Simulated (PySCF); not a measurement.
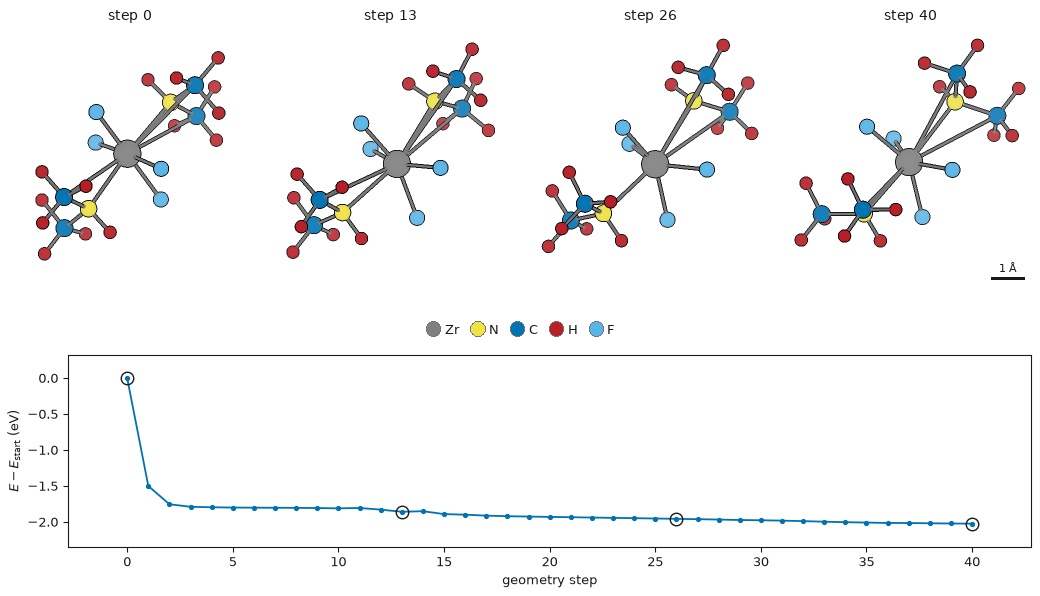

Frames of a relaxation of C4H14F4N2Zr, marked on the history of the run. Style: ball-and-stick. Shown from a free direction.

The start comes from GFN2-xTB. Its atoms were then displaced at random by about 0.03 Å.

These are results of PySCF, PBE0-D3(BJ)/def2-SVP geometry optimisation, gas phase, not measurements. 

What happens along the run?

Answer. The relaxation stopped without meeting its thresholds, so the last structure isn't shown to be converged. The atom that moves furthest after the best rigid fit is an H atom (1.36 Å). Largest moves by element: H 1.36 Å, F 0.97 Å, C 0.91 Å, Zr 0.59 Å, N 0.26 Å. Some distances before and after: C–Zr 2.996 → 3.257 Å, H–Zr 3.119 → 3.342 Å, C–Zr 3.053 → 3.256 Å, N–Zr 2.194 → 2.386 Å. Bond angles that change, for instance: F–Zr–F 177.0° → 148.7°, F–Zr–F 175.4° → 147.7°, N–Zr–F 94.5° → 120.6°. After 40 geometry steps the energy has fallen by 2.024 eV. The run took 14 min on 2 threads of Intel(R) Xeon(R) 6975P-C (shared host). From step 0 to 13: an F atom moves most (0.65 Å), energy −1.859 eV. From step 13 to 26: an H atom moves most (0.55 Å), energy −0.098 eV. From step 26 to 40: H and F atoms move most (0.85 Å), energy −0.067 eV.

```
step  E − E(0), eV
   0        0.0000
   1       -1.4997
   2       -1.7545
   3       -1.7896
   4       -1.7961
   5       -1.8002
   6       -1.8018
   7       -1.8030
   8       -1.8043
   9       -1.8068
  10       -1.8113
  12       -1.8288
  13       -1.8590
  15       -1.8910
  16       -1.8994
  18       -1.9206
  19       -1.9253
  21       -1.9343
  23       -1.9434
  24       -1.9478
  26       -1.9569
  27       -1.9618
  29       -1.9734
  31       -1.9819
  32       -1.9888
  34       -2.0034
  35       -2.0089
  37       -2.0154
  38       -2.0189
  40       -2.0242
```
